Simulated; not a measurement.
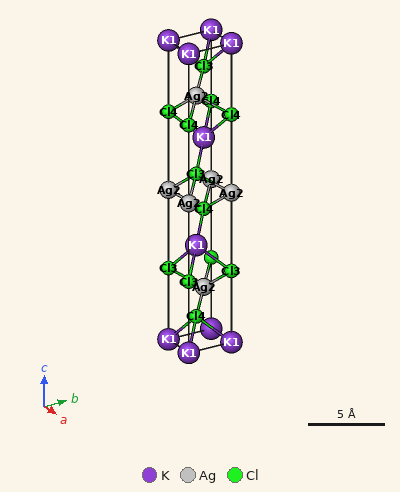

The structure (ball-and-stick view of the cell 3 times as large as that of the calculation, set on its symmetry axes, seen slightly off an axis; atoms are numbered from 1 in the order of the input).

## Single-point calculation of KAgCl₂

- system: KAgCl₂ (R-3m, 4 atoms in the cell)
- method: DFT, PBE, plane waves, PAW, no spin polarisation

The structure was built on a prototype by a generator; it need not be a known phase. The geometry comes from this level: r2SCAN (a point of a series of volumes). It belongs to a series of runs on one base structure; here: volume +4%. Figures and captions count atoms from 1; the log counts them from 0 in places.

**Input file**
```yaml
crystal:
  lattice:
    - [2.1258532004, 1.2273619175, 6.7594824594]
    - [-2.1258532004, 1.2273619175, 6.7594824594]
    - [0.0, -2.454723835, 6.7594824594]
  atoms:
    - { symbol: K, position: [1.0, 0.0, 0.0] }
    - { symbol: Ag, position: [0.5, 0.5, 0.5] }
    - { symbol: Cl, position: [0.2383450504, 0.2383450504, 0.2383450504] }
    - { symbol: Cl, position: [0.7616549496, 0.7616549496, 0.7616549496] }
kpoints:
  mp_grid: { grid: [4, 4, 4] }
hamiltonian:
  xc: pbe
scf:
  occupations: { method: fermi_dirac, width: 0.02 }
  n_extra_bands: 5
output:
  forces: true
  stress: true
  eigenvalues: true
basis:
  ecutwfc: 260
```

Run on 2 threads of Intel Xeon (Granite Rapids), 64 GiB of memory available, shared host.

Command:
```bash
dft run input.yaml --threads 2 --pin off --max-ram 2764MiB --backend cpu --events-out ev --progress --plain --runs-dir out
```

**What the program printed**
```
Warning: basis.ecutwfc = 260 eV is below the records' recommended 420 eV, and the density's cutoff is lower with it unless basis.ecutrho_ratio is high enough to keep the records' density cutoff: compare with a run at a higher cutoff
basis.fft_grid_basis auto: the FFT boxes are laid along the combinations [[1, 0, -1], [0, 1, -1], [0, 0, 1]] of the cell's own vectors, 4.252, 4.252 and 7.191 Å long. The dense box has 24×24×40 points. Along the cell's own vectors, as sized, it would have 40×40×40, 2.78 times as many. Of the 12 symmetry operations that the crystal satisfies within crystal.symmetry.tolerance (time reversal apart; of a slab, those that keep its plane) the dense box along the cell's own vectors carries 12, and the one as laid loses 8 of those. basis.fft_grid_basis: typed keeps the cell's own vectors: state it where this run's energies or levels are differenced outside the engine with another run's, or held beside a run that keeps those vectors.
scf.n_extra_bands = 5 over 21 filled bands (N_el = 42.0): the run solves 26 bands
Engine: dft, x86_64-unknown-linux-gnu
Pseudopotentials: kind: paw
Pseudopotential: K, paw, valence charge 9, recommended cutoff 420 eV (normal), K.paw
Pseudopotential: Ag, paw, valence charge 19, recommended cutoff 420 eV (normal), Ag.paw
Pseudopotential: Cl, paw, valence charge 7, recommended cutoff 420 eV (normal), Cl.paw
Functional definition: PBE
  parameter kappa = 0.804
  parameter beta = 0.06672455060314922
  exchange = pbe_x(kappa = kappa, mu = beta*pi^2/3)
  correlation = pbe_c(beta = beta)
Crystal: 4 atoms, lattice volume = 105.821 Å³
Basis set: ecut = 260 eV, 1019 PW (Γ), FFT grids on a1−a3, a2−a3, a3, exchange–correlation on 48×48×80 points (8 copies of the dense FFT grid, shifted against one another)
Bands: 26, of which v1, the nominal top of the filled ones, is band 21 counted from 1 (20 counted from 0)
Symmetry: 12 space group operations
Space group: R-3m (ITA 166), of the structure as read, at distance tolerance 4.7e-5 Å
k-points: 13 of 64
Non-local potential: K, projectors of the file, l = 0: 3, l = 1: 2, l = 2: 2
Non-local potential: Ag, projectors of the file, l = 0: 3, l = 1: 2, l = 2: 2, l = 3: 1
Non-local potential: Cl, projectors of the file, l = 0: 2, l = 1: 2, l = 2: 2
PAW form: soft (Blöchl's): semilocal exchange-correlation on the pseudo side does not see the compensation charge
PAW one-centre angular grid: K, 110 points (default); XC on 64 Gauss nodes
PAW one-centre angular grid: Ag, 590 points (default); XC on 64 Gauss nodes
PAW one-centre angular grid: Cl, 110 points (default); XC on 64 Gauss nodes
Initial density: superposition of atomic densities (neutral atoms: chi_scale 0, normalization atom), corrected by the library's trained network
Initial wavefunctions: pseudopotential atomic-orbital guess
Functional: x = pbe(κ = 0.804, μ = 0.2195149727645171), c = pbe(β = 0.06672455060314922)
SCF iter   1: F=—  HF=-11291.090844 eV  |F-HF|=—  |Δ(HF+E_count)|=         —  Δρ=1.22e-2  dr2=6.41e-2  ethr=1.77e-3  ⟨swp⟩=7.4  Hψ=1516  notcnv=0
preconditioner: auto → Resta (q_TF=auto, 2.339 Å⁻¹)  ε∞=4.1  [insulator: Δε(μ)=2.503 eV  Ē_g=11.626 eV  σ=0.020 eV  W_gap=1.00  n_scr=28 (ndim 8)  ℏωp=20.4 eV  f_vac=0.096  D(μ)=0.00/eV (n_scr^D=0)  ε∞_Penn≈4.1]
SCF iter   2: F=—  HF=-11291.069490 eV  |F-HF|=—  |Δ(HF+E_count)|=   2.14e-2  Δρ=3.65e-3  dr2=4.95e-3  ethr=1.53e-4  ⟨swp⟩=2.0  Hψ=767  notcnv=0  defer=13
SCF iter   3: F=—  HF=-11291.071183 eV  |F-HF|=—  |Δ(HF+E_count)|=   1.69e-3  Δρ=1.85e-3  dr2=1.38e-3  ethr=1.18e-5  ⟨swp⟩=2.0  Hψ=375  notcnv=0  defer=13
SCF iter   4: F=—  HF=-11291.071769 eV  |F-HF|=—  |Δ(HF+E_count)|=   5.86e-4  Δρ=1.11e-4  dr2=7.26e-6  ethr=3.29e-6  ⟨swp⟩=2.0  Hψ=517  notcnv=0  defer=13
SCF iter   5: F=—  HF=-11291.071767 eV  |F-HF|=—  |Δ(HF+E_count)|=   2.71e-6  Δρ=2.98e-5  dr2=9.65e-7  ethr=1.73e-8  ⟨swp⟩=2.0  Hψ=565  notcnv=0  defer=13
SCF iter   6: F=-11291.071767 eV  HF=-11291.071767 eV  |F-HF|=5.09e-8  |Δ(HF+E_count)|=   5.43e-7  Δρ=7.89e-6  dr2=8.48e-8  ethr=2.38e-10  ⟨swp⟩=7.0  Hψ=1389  notcnv=0
SCF 1 converged in 6 iterations: F = -11291.071767 eV  dr2 = 8.48e-8
  greatest PAW one-centre occupation: 1.003 electrons in one spin orbital (limit 2), on the Ag atom at site 1 (counted from 0), in its partial waves of l = 1
```

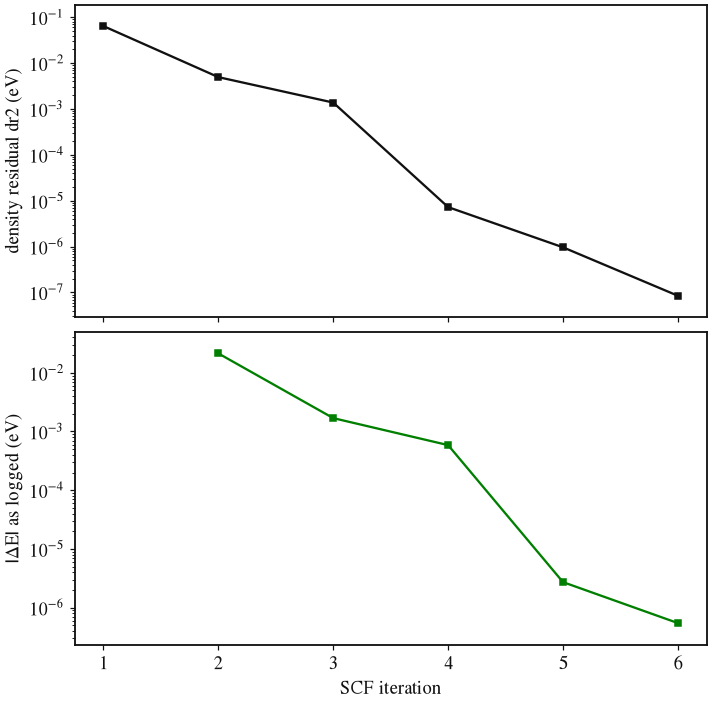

Convergence of the self-consistent field: density residual dr2 and size of the energy change against the SCF iteration. The residual falls at every step.

```
SCF converged after 6 iterations
Free energy (F): -11291.071767 eV
Harris-Foulkes:  -11291.071767 eV  (|F-HF|=5.09e-8)
Internal energy: -11291.071767 eV  (E = F + TS)
E sigma→0 (E₀):  -11291.071767 eV
Fermi energy:    5.445669 eV
--- Per-component energies (eV) ---
  E_band       = -542.784306
  E_kinetic    = 1111.517778
  E_local      = -4786.379734  (includes V_loc(G=0)·N_el)
  E_nonlocal   = 148.300859
  E_hartree    = 2033.587608
  E_xc         = -534.154875
  E_vxc        = -643.468523  (∫ρ·V_xc dr)
  E_paw        = -6005.057494  (= ΣΔE_a)
  E_vpaw       = -439.929625  (= ΣTr[D̂ρ^β])
  E_aug_tail   = 0.003085  (compensation charges beyond the density's cutoff)
  E_ewald      = -3258.888993
  E_smearing   = -0.000000  (= −TS)
  E_closure    = 0.000000  (closes the sum)
  Σ components = -11291.071767   (vs F -11291.071767, Δ=0.00e0)
--- Forces (eV/Å), atoms counted from 1 ---
  atom   1  K      0.00000000    -0.00000000     0.00000000
  atom   2  Ag    -0.00000000     0.00000000    -0.00000000
  atom   3  Cl    -0.00000000    -0.00000000    -0.02300828
  atom   4  Cl     0.00000000     0.00000000     0.02300828
  max |Σ_I F_I| component: 6.94e-18 eV/Å
--- Stress (GPa, compression-positive) ---
       -0.031940       0.000000       0.000000
        0.000000      -0.031940      -0.000000
        0.000000      -0.000000      -0.091540
  P = ⅓ Tr σ = -0.0518 GPa (-0.518 kbar)
--- Band table (eV; the first three rows and the last of 13) ---
  k-point 0: bands = ["-85.1481", "-48.6189", "-48.5821", "-48.5821", "-24.4119", "-9.6354", "-9.5139", "-7.8565", "-7.8565", "-7.6700", "0.8677", "1.2804", "1.2804", "2.6024", "2.6024", "2.7387", "2.7387", "2.9116", "2.9121", "4.0286", "4.0286", "6.7380", "9.5836", "10.8417", "12.0735", "12.0735"]
  k-point 1: bands = ["-85.1480", "-48.6179", "-48.5816", "-48.5787", "-24.4058", "-9.5867", "-9.4531", "-7.8762", "-7.8666", "-7.7481", "1.1310", "1.3204", "1.3866", "1.7237", "2.2019", "2.5865", "2.7591", "2.9378", "3.0368", "3.7801", "4.0054", "7.9869", "10.1062", "10.7734", "11.5498", "12.1429"]
  k-point 2: bands = ["-85.1480", "-48.6192", "-48.5817", "-48.5777", "-24.3999", "-9.5216", "-9.4079", "-7.9130", "-7.8960", "-7.7864", "0.9599", "1.4551", "1.4863", "1.6620", "2.1378", "2.1756", "2.6214", "2.7592", "2.8715", "3.8344", "4.0644", "8.8261", "9.8162", "11.0367", "12.0285", "12.8373"]
  k-point 12: bands = ["-85.1483", "-48.6160", "-48.5847", "-48.5847", "-24.4119", "-9.7484", "-9.3783", "-7.8578", "-7.8578", "-7.6958", "1.1746", "1.3210", "1.3210", "2.3096", "2.5996", "2.5996", "2.6053", "2.6053", "2.9579", "4.1337", "4.1337", "7.6880", "8.9310", "10.4093", "11.7480", "11.7480"]
```

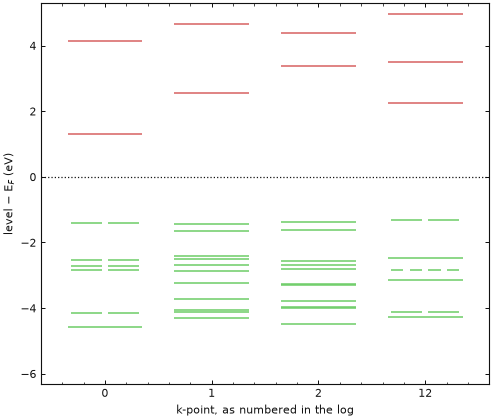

Kohn–Sham levels near the Fermi level (dotted) at the few k-points that the log prints; levels within 0.02 eV of each other stand side by side. Among these points the highest filled and lowest empty levels are 2.60 eV apart, which is the gap on the mesh.

**Summary**

```csv
quantity,value
outcome,converged
space group (tolerance 0.01 Å),R-3m (166)
electrons treated,42
free energy,−11291.0718 eV
Fermi energy,5.446 eV
gap on the k-point mesh,2.60 eV
pressure,−0.05 GPa
largest force (length of the vector),0.023 eV/Å
peak memory,0.37 GiB
```

**Notes**

Warnings of the run: the cutoff is below the recommended one.

Cost: the PBE single point behind this (4 atoms in its input) took 0.43 s (wall time) on 2 threads of Intel Xeon 6975P-C (Granite Rapids). The machine was shared with other jobs. The program was a development build.
